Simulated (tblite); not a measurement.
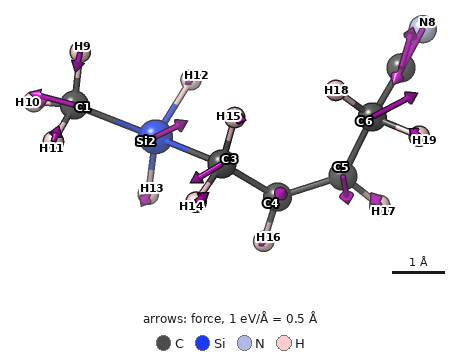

Starting geometry of C₆H₁₁NSi with the computed forces as purple arrows. Style: ball-and-stick. Shown face on.

Theory: GFN2-xTB geometry optimisation, gas phase in tblite 0.8.0. 

> What follows when this structure is relaxed?

It isn't relaxed: the largest force vector, on the N atom, is 3.33 eV/Å. The final displacements have little in common with the starting forces (cosine between the two patterns 0.10). Over 133 geometry steps the energy falls by 42.9 kJ/mol. The atom that moves furthest after the best rigid fit is the N atom (1.02 Å). Largest moves by element: N 1.02 Å, H 0.80 Å, C 0.66 Å, Si 0.27 Å. Some distances before and after: C–Si 1.839 → 1.899 Å, C–C 1.488 → 1.442 Å, C–C 1.471 → 1.506 Å, H–Si 1.435 → 1.468 Å. Bond angles that change, for instance: Si–C–C 103.3° → 110.8°, C–C–H 117.9° → 111.2°, C–Si–H 115.5° → 110.3°. Among other motions, groups turn about C–C by about 30°. The run took 0.71 s on 1 thread of AMD EPYC 9B45, on a shared host.
